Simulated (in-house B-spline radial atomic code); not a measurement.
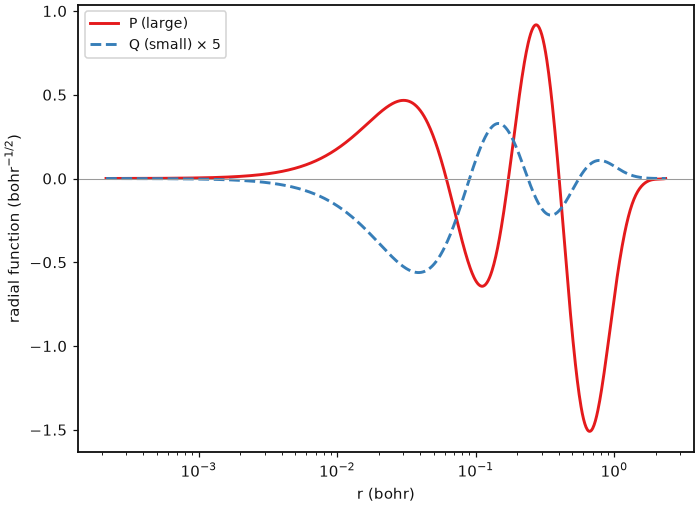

The neptunium ion Np²⁹⁺ in the configuration [Kr] 4d10 4f14 5s2 5p2 (open shells shared over both j by 2j + 1). All numbers are computed, not measured: Dirac-Hartree-Fock, average of configuration, Fermi nucleus, basis-set limit (an in-house B-spline radial code).

```
Z = 93
electrons = 64.0
configuration = [Kr] 4d10 4f14 5s2 5p2
hamiltonian = dirac
method = hf
spin_polarised = False
nucleus = fermi
rms_radius = 5.743554869145866
mass_number = 237
atomic_mass = 237.04817164
speed_of_light = 137.035999084
```

The plot shows the large and small radial components of the 5p3/2 spinor.

**Describe it and give its main numbers.**

The spinor has κ = −2: the large component has l = 1 and 3 radial nodes (r = 0.0615, 0.173 and 0.401 bohr), the small one has l = 2. The small component carries 0.13 % of the norm; ⟨r⟩ = 0.674 bohr and the eigenvalue is −897.9 eV.

A run of the calculation behind this took 1.2 s of wall time on one thread (processor not recorded).
